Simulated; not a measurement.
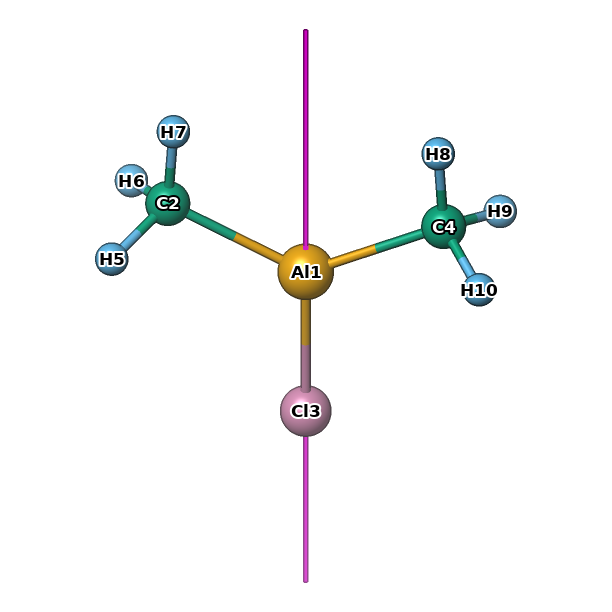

A line through the centre of mass is drawn in. Distant atoms are faded towards the background colour. The geometry was computed by an optimisation with PBE0-D4/def2-TZVP.

Is the line a proper rotation axis of the structure, and of what order?

Yes, a C2 axis. A turn by 180° leaves Al1, Cl3 in place and moves C2 ↔ C4; H5 ↔ H9; H6 ↔ H10; H7 ↔ H8. The point group is C2v.

Timing: the PBE0-D4/def2-TZVP relaxation behind this (10 atoms in its input) took 31 s of wall time on 8 threads of Intel Xeon Platinum 8488C. The host was shared with other jobs. The program was a development build.
